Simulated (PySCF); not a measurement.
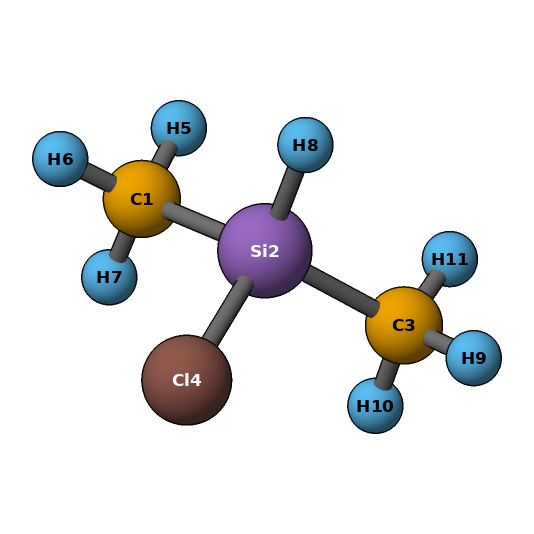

The questions are on isotropic NMR shieldings of the H atoms. The computed structure is the end point of a GFN2-xTB optimisation. No frequency run is at hand to confirm it as a minimum. Properties computed with GIAO PBE0/pcSseg-1 NMR shielding, non-relativistic, gas phase (PySCF 2.14.0).

Give the isotropic NMR shieldings of the H atoms atom by atom.

```
atom  σ (ppm)
  H5    31.60
  H6    31.15
  H7    31.25
  H8    26.40
  H9    31.15
 H10    31.25
 H11    31.60
```

The geometry is semi-empirical. Around Si such bond lengths and angles can be off by a tenth of an ångström or more and by several degrees, and values that hang on the shape move with them.

The PBE0/pcSseg-1 NMR shielding run behind this (11 atoms in its input) took 8.2 s on one thread (processor not recorded).
